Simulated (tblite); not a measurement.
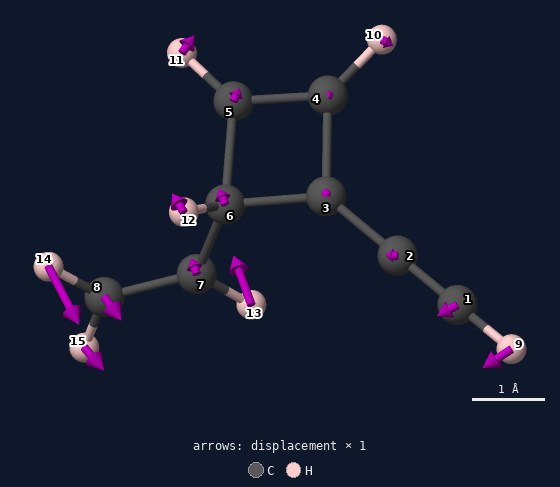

This is a relaxation of C8H7 (multiplicity 2). The starting structure is drawn; purple arrows show the displacements, at their true length. The two geometries are superimposed by the best rigid fit.

Style: ball-and-stick. Shown at a tilt.

Theory: tblite, GFN2-xTB geometry optimisation, gas phase. 

Question: Which element moves most?

Answer: Hydrogen: up to 1.05 Å, against 0.47 Å for carbon.

Question: Describe the change and its energy.

Answer: Over 87 geometry steps the energy falls by 10.2 kcal/mol. H14 moves most after the best rigid fit: 1.05 Å. By element the largest moves are H 1.05 Å, C 0.47 Å. Some distances before and after: C3–C6 1.439 → 1.539 Å, C3–C4 1.496 → 1.414 Å, C2–C3 1.417 → 1.364 Å, C1–C2 1.183 → 1.213 Å. Bond angles that change, for instance: C2–C3–C4 132.2° → 137.2°, C3–C4–C5 89.8° → 94.0°, C6–C7–C8 120.5° → 124.3°. Among other motions, torsion angles change about C6–C7 by about 40°.

Time and hardware: the GFN2-xTB geometry optimisation behind this (15 atoms in its input) took 0.49 s of wall time on one thread of Arm Neoverse V1, with a peak memory of 0.18 GiB. The host was shared with other jobs, which can slow a run.
